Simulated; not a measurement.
## Energy of LiWSe₂ along a shift of atoms along one path

System: LiWSe₂ (slab, 4 atoms in the cell).
Method: DFT PBE+D3(BJ), scalar-relativistic, plane waves, PAW, PAW set soft_1, spin-polarised.

The 5 runs differ only in the geometry, by a shift of atoms along one path in a fixed cell. The shift s is measured from run 3: Li4 moves along the Cartesian direction (0.75, −0.43, −0.51).

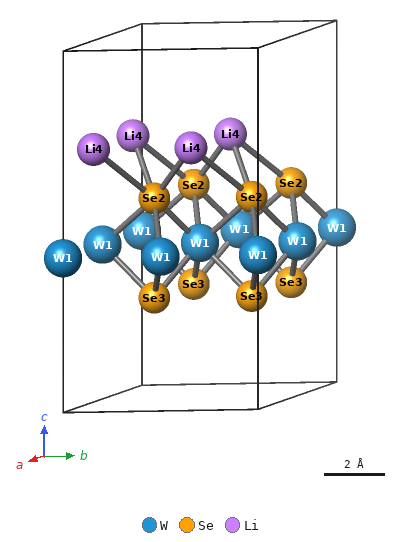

Figure 1. The structure of run 3 (ball-and-stick view of the 2 × 2 repeat of the cell, with the vacuum cut short, seen slightly off an axis; atoms are numbered from 1 in the order of the input). An atom can appear more than once, as a periodic image.

## Input of run 3
```yaml
crystal:
  lattice:
    - [3.2857527971, 0.0, 0.0]
    - [-1.6428763986, 2.8455453929, 0.0]
    - [0.0, 0.0, 20.3687094464]
  atoms:
    - { symbol: W, position: [0.0, 0.0, 0.2790728955] }
    - { symbol: Se, position: [0.3333333333, 0.6666666667, 0.3617661426] }
    - { symbol: Se, position: [0.3333333333, 0.6666666667, 0.1963796484] }
    - { symbol: Li, position: [0.7777777778, 0.2222222222, 0.4545555265], spin: 1.0 }
basis:
  ecutwfc: 420
kpoints:
  mp_grid: { grid: [9, 9, 1] }
hamiltonian:
  xc: pbe
  pseudopotentials: { kind: paw, paw: { folder: soft_1 } }
  dispersion: d3bj
scf:
  occupations: { method: gaussian, width: 0.05 }
output:
  forces: true
  eigenvalues: true
  populations: true
magnetization:
  spin_polarized: true
efield:
  axis: 3
  dipole_correction: true
  ramp_width: 0.04
```

Command:
```bash
dft run input.yaml --threads 2 --pin off --max-ram 6144MiB --backend cpu --events-out ev --progress --plain --runs-dir out
```

Run 4 differs from it as follows:
```diff
-    - { symbol: Li, position: [0.7777777778, 0.2222222222, 0.4545555265], spin: 1.0 }
+    - { symbol: Li, position: [0.8888888889, 0.1111111111, 0.436390409], spin: 1.0 }
```

## Results, with one run withheld

| run | shift s of Li4 (Å) | free energy per atom, from the lowest run given (meV) | force along the path (eV/Å) |
| --- | --- | --- | --- |
| 1 | −1.4653 | 4.57 | 0.029 |
| 2 | −0.7326 | 0.00 | 0.013 |
| 3 | 0.0000 | 11.16 | −0.174 |
| 4 | 0.7326 | ? | ? |
| 5 | 1.4653 | 107.50 | −0.821 |

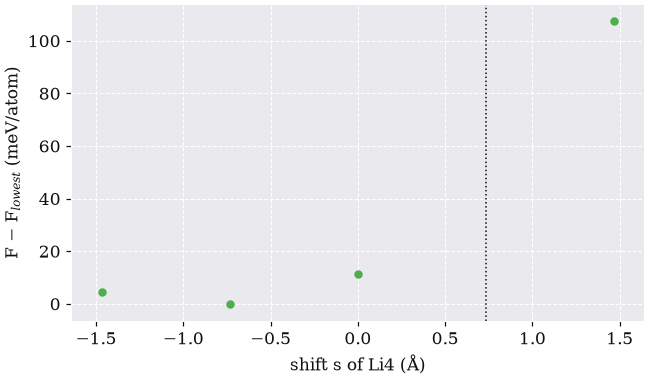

Figure 2. Free energy per atom of the runs given; the dotted line marks run 4.

Fit the runs given and predict run 4.

A quadratic polynomial in the coordinate, fitted to the 4 runs given, misses them by at most 1.95 meV per atom. With x = s + 0.1832, it reads F = 6.9323 + 27.34 x + 20.332 x² (meV per atom). At run 4 it gives 49.02 meV per atom, and the run itself gives 61.16. The slope of the fit gives a force −dF/ds of −0.258 eV/Å along the path (summed over the atoms that move), and the printed forces give −0.254 eV/Å. The fit has its minimum at s = −0.8555 Å. The fit misses that run by 12.14 meV per atom.

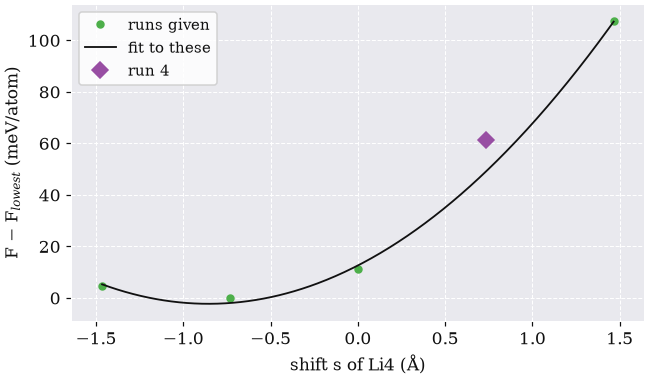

Figure 3. The fit and the withheld run.

## Output, shortened to warnings, some set-up lines, iterations and results (run 4)
```
WARN: the starting moments were not kept: the SCF closed with an absolute magnetisation of 2.2e-5 μB, where they sum to 1 μB in size (1 site). That is at most 0.1 of that sum. Measured as dr2_m measures the in/out step, that magnetisation stands 3.4e-11 eV from none, at or under the dr2_threshold of 1.0e-7 eV: it is no larger than a step whose dr2_m would equal this threshold. The system may hold …
Basis set: ecut = 420 eV, 3813 PW (Γ), exchange–correlation on 48×48×288 points (8 copies of the dense FFT grid, shifted against one another)
Symmetry: 2 space group operations
k-points: 25 of 81 (time reversal used)
Initial density: superposition of atomic densities (neutral atoms: chi_scale 0, normalization atom)
[...]
SCF iter   1: F=—  HF=-21530.699815 eV  |F-HF|=—  |Δ(HF+E_count)|=         —  Δρ=3.42e-2 (↑3.42e-2 ↓3.38e-2)  dr2=1.68e0  dr2_m=1.85e0  M=0.156 μB ∫|m|=0.171 μB  β_m=0.30  …
SCF iter   2: F=—  HF=-21530.843717 eV  |F-HF|=—  |Δ(HF+E_count)|=   1.44e-1  Δρ=2.41e-2 (↑2.41e-2 ↓2.39e-2)  dr2=7.27e-1  dr2_m=9.25e-1  M=0.116 μB ∫|m|=0.144 μB  β_m=0.30  …
SCF iter   3: F=—  HF=-21530.893410 eV  |F-HF|=—  |Δ(HF+E_count)|=   4.97e-2  Δρ=1.65e-2 (↑1.65e-2 ↓1.65e-2)  dr2=9.69e-2  dr2_m=4.63e-1  M=0.073 μB ∫|m|=0.127 μB  β_m=0.30  …
SCF iter   4: F=—  HF=-21530.984925 eV  |F-HF|=—  |Δ(HF+E_count)|=   9.15e-2  Δρ=1.16e-2 (↑1.15e-2 ↓1.16e-2)  dr2=1.17e-2  dr2_m=2.32e-1  M=0.060 μB ∫|m|=0.097 μB  β_m=0.30  …
SCF iter   5: F=—  HF=-21531.039358 eV  |F-HF|=—  |Δ(HF+E_count)|=   5.44e-2  Δρ=8.23e-3 (↑8.15e-3 ↓8.23e-3)  dr2=9.64e-3  dr2_m=1.16e-1  M=0.055 μB ∫|m|=0.083 μB  β_m=0.30  …
[... 8 lines ...]
SCF iter  14: F=—  HF=-21531.100596 eV  |F-HF|=—  |Δ(HF+E_count)|=   3.65e-6  Δρ=5.22e-6 (↑5.08e-6 ↓5.22e-6)  dr2=2.31e-7  dr2_m=3.22e-8  M=0.001 μB ∫|m|=0.001 μB  β_m=0.80  …
SCF iter  15: F=—  HF=-21531.100597 eV  |F-HF|=—  |Δ(HF+E_count)|=   2.17e-7  Δρ=1.92e-6 (↑1.92e-6 ↓1.79e-6)  dr2=1.64e-9  dr2_m=5.84e-9  M=0.000 μB ∫|m|=0.000 μB  β_m=0.90  …
SCF iter  16: F=—  HF=-21531.100597 eV  |F-HF|=—  |Δ(HF+E_count)|=   2.22e-8  Δρ=5.93e-7 (↑5.70e-7 ↓5.93e-7)  dr2=1.30e-9  dr2_m=4.30e-10  M=0.000 μB ∫|m|=0.000 μB  β_m=0.79  …
SCF iter  17: F=-21531.100597 eV  HF=-21531.100597 eV  |F-HF|=9.82e-11  |Δ(HF+E_count)|=   1.96e-9  Δρ=1.45e-7 (↑1.45e-7 ↓1.37e-7)  dr2=4.28e-11  dr2_m=3.02e-11  M=0.000 μB …
SCF 1 converged in 17 iterations: F = -21531.100597 eV  dr2 = 4.28e-11
WARN: the starting moments were not kept: the SCF closed with an absolute magnetisation of 2.2e-5 μB, where they sum to 1 μB in size (1 site). That is at most 0.1 of that sum. Measured as dr2_m measures the in/out step, that magnetisation stands 3.4e-11 eV from none, at or under the dr2_threshold …
SCF converged after 17 iterations
Magnetization: 0.0000 μB (24.5000 up, 24.5000 down)
Absolute magnetization: 0.0000 μB (∫|ρ↑−ρ↓|, with the PAW one-centre terms)
Spin contamination: 0.0000 ħ² per cell (⟨S²⟩ above its minimum at these occupations)
Per-site moments (μB) at R_I (Å): [(7.354150577783187e-6, 1.0464641799663583), (1.6008388521993388e-7, 0.9324149316915413), (-9.404406229832591e-7, 1.0464641799663583), (1.2674026254479315e-7, 0.9324149316915413)]
Free energy (F): -21531.100597 eV
Harris-Foulkes:  -21531.100597 eV  (|F-HF|=9.82e-11)
Internal energy: -21531.098887 eV  (E = F + TS)
E sigma→0 (E₀):  -21531.099742 eV
Entropy (-TS):   -0.001709 eV (-0.427 meV/atom)
Fermi energy:    2.406859 eV
Dipole field:    D = 0.007853 V/Å  (p = 0.008265 e·Å, saw-weighted, corrected)
Work function:   Φ+ = 3.7044 eV   Φ− = 3.8643 eV
Levels:          The Fermi level and band energies are counted from a zero that moves with the ramp; work functions are not
[...]
```

The program warns: some starting moments were not kept. Spin–orbit coupling is left out, which matters for W.

Cost: 5 timed runs behind this (PBE+D3(BJ) single point; inputs of 4 atoms) took 11 to 22 s of wall time each (median 21 s), on 2 threads of AMD EPYC 7R43 (Zen 3). The hosts were shared, so the times are rough. The program was a development build.
